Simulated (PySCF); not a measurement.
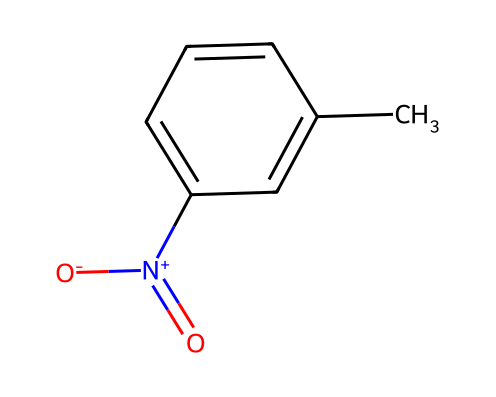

Skeletal drawing of a molecule.

Transcribe the drawing into SMILES.

Answer. Cc1cccc([N+](=O)[O-])c1

Give the formula, hydrogens included.

Answer. C7H7NO2.

The parts below concern this one geometry. Atoms keep their numbers from picture to picture. Computed geometry: PBE0-D3(BJ)/def2-SVP optimisation. No frequency run is at hand to confirm it as a minimum.

## NMR shielding

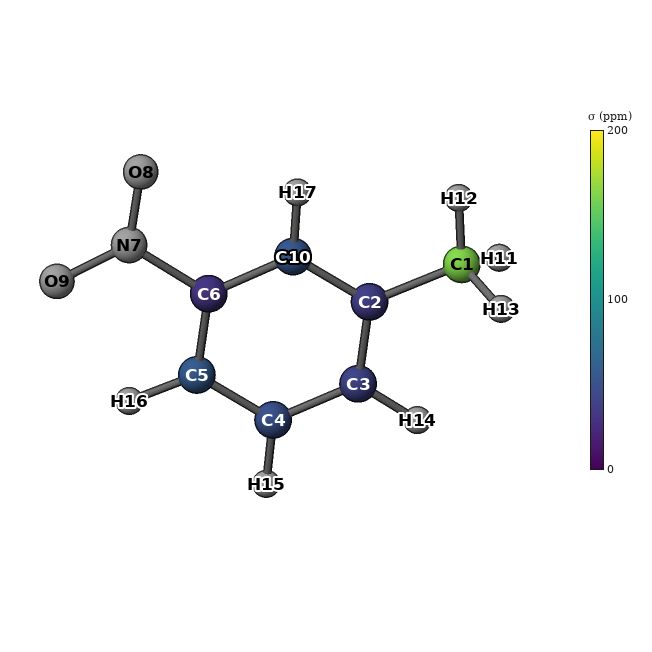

Atoms are coloured by their isotropic NMR shieldings (C only, the others grey). No frequency run is at hand to confirm it as a minimum. Method: GIAO PBE0/pcSseg-1 NMR shielding, non-relativistic, IEF-PCM chloroform (PySCF 2.14.0).

Give the isotropic NMR shieldings of the C atoms atom by atom.

```
atom  σ (ppm)
  C1    161.8
  C2     38.0
  C3     40.9
  C4     49.8
  C5     57.4
  C6     31.7
 C10     54.4
```

## Ring current

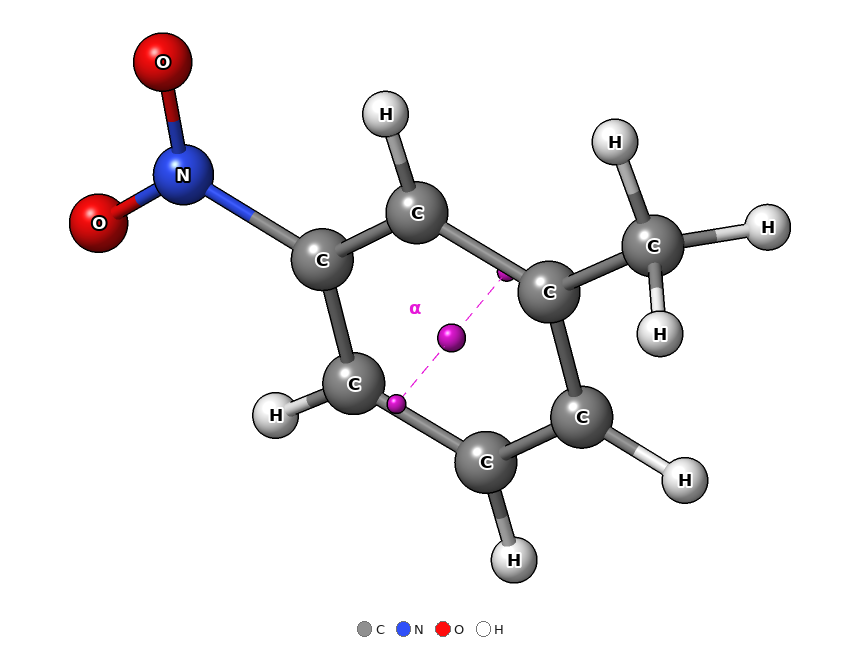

The small points mark where nucleus-independent chemical shifts (NICS) were computed: at the centre of each lettered ring and 1 Å above and below it. No frequency run is at hand to confirm it as a minimum. Properties computed with GIAO PBE0/pcSseg-1 NMR shielding, non-relativistic, IEF-PCM acetonitrile (PySCF 2.14.0).

Give NICS(0), NICS(1) and the out-of-plane component NICS(1)zz for each ring (means of the two sides).

```
ring  members  NICS(0)  NICS(1)  NICS(1)zz
   α       C6     −9.1    −11.2      −26.7
```

Values in ppm.

What do the values say about the ring currents?

Answer. Ring α: diatropic, as in an aromatic ring. NICS is one index among several.

## Quadrupole coupling

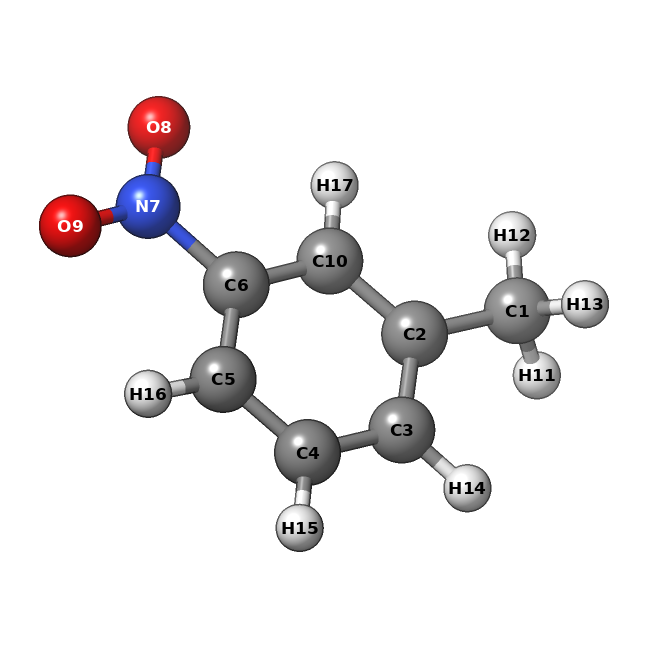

No frequency run is at hand to confirm it as a minimum. Electric field gradients from the ground-state density, PBE0/pcSseg-1 (PySCF 2.14.0), non-relativistic apart from any core potentials.

Give the largest field-gradient component, the quadrupole coupling constant and the asymmetry for 14N at N7 (Q = 20.44 mb), 17O at O8 (Q = −25.6 mb), 17O at O9 (Q = −25.6 mb), 2H at H11 (Q = 2.86 mb), 2H at H12 (Q = 2.86 mb), 2H at H13 (Q = 2.86 mb), 2H at H14 (Q = 2.86 mb).

```
atom  V_zz (a.u.)  e²qQ/h (MHz)     η
  N7       −0.253         −1.21  0.68
  O8       −2.323         13.98  0.56
  O9       −2.327         13.99  0.56
 H11        0.290         0.195  0.03
 H12        0.293         0.197  0.04
 H13        0.289         0.194  0.03
 H14        0.300         0.201  0.07
```

Wall times with 17 atoms in the input: PBE0/pcSseg-1 NMR shielding (3 runs), 25 to 27 s each; PBE0-D3(BJ)/def2-SVP geometry optimisation, 1.7 min. They ran on one thread of Arm Neoverse V2. This isn't a like-for-like benchmark. The hosts were shared with other jobs, which can slow a run.
